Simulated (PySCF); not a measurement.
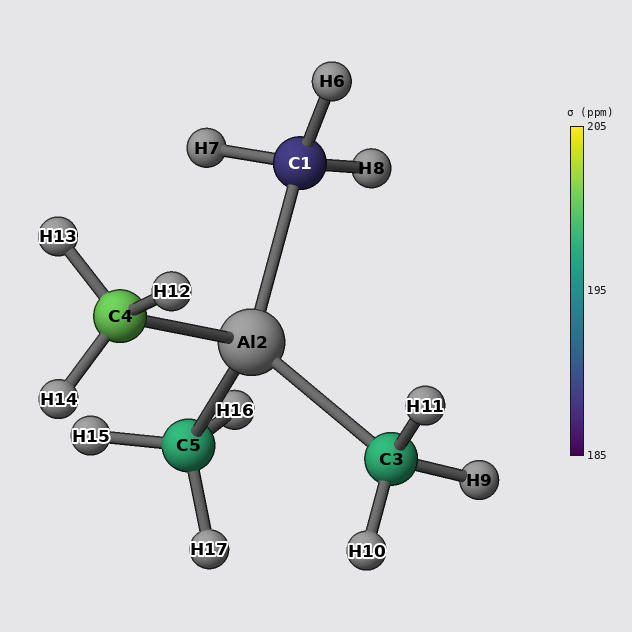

Atoms are coloured by their isotropic NMR shieldings (C only, the others grey). State: charge −1, singlet. Geometry: a frame of a GFN2-xTB molecular-dynamics simulation, not a minimum. Method: GIAO PBE0/pcSseg-1 NMR shielding, non-relativistic, gas phase (PySCF 2.14.0).

List the isotropic NMR shieldings of the C atoms.

```csv
atom,σ (ppm)
C1,188.6
C3,198.2
C4,200.6
C5,198.2
```

The PBE0/pcSseg-1 NMR shielding run behind this (17 atoms in its input) needed 36 s on one thread (processor not recorded).
